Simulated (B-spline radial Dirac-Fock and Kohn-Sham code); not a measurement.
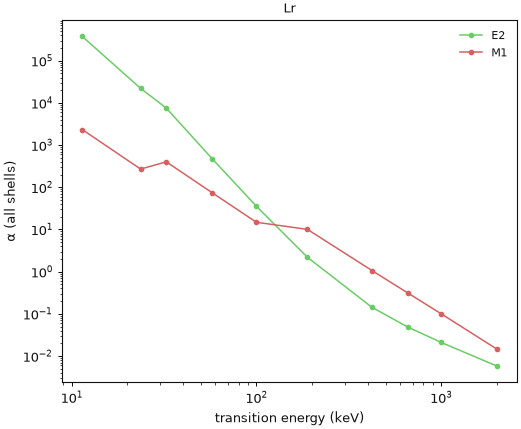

Figure. Total internal conversion coefficients against transition energy, at the marked points and joined by straight lines (also across edges). The total sums all shells and leaves out internal pair formation. It refers to lawrencium (Z = 103). The calculation used a Dirac–Hartree–Slater potential of the neutral atom, no hole, surface-current nucleus (a radial B-spline solver).

What can be read from it?

E2 goes from 378000 at 11.4 keV to 0.00581 at 2000 keV; M1 goes from 2340 at 11.4 keV to 0.0147 at 2000 keV.
